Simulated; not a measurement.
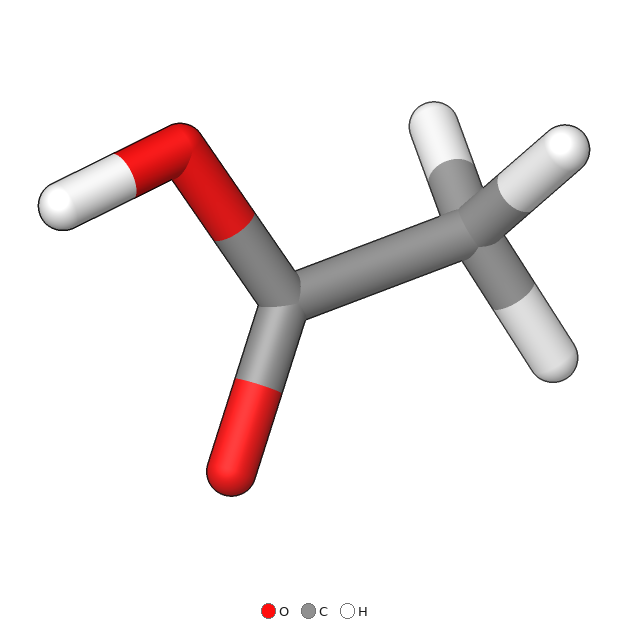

The geometry was computed by an optimisation with PBE0-D4/def2-TZVP. Properties computed with RKS PBE0-D4/def2-TZVP.

Question: Estimate the dipole moment.

Answer: 1.74 D.

Question: What is the harmonic zero-point energy?

Answer: 162.9 kJ/mol.

Question: Estimate the dispersion correction.

Answer: −8.3 kJ/mol.

The PBE0-D4/def2-TZVP vibrational analysis behind this (8 atoms in its input) took 41 s of wall time on 4 threads of Arm Neoverse V1. The host was shared with other jobs. The program was a development build.
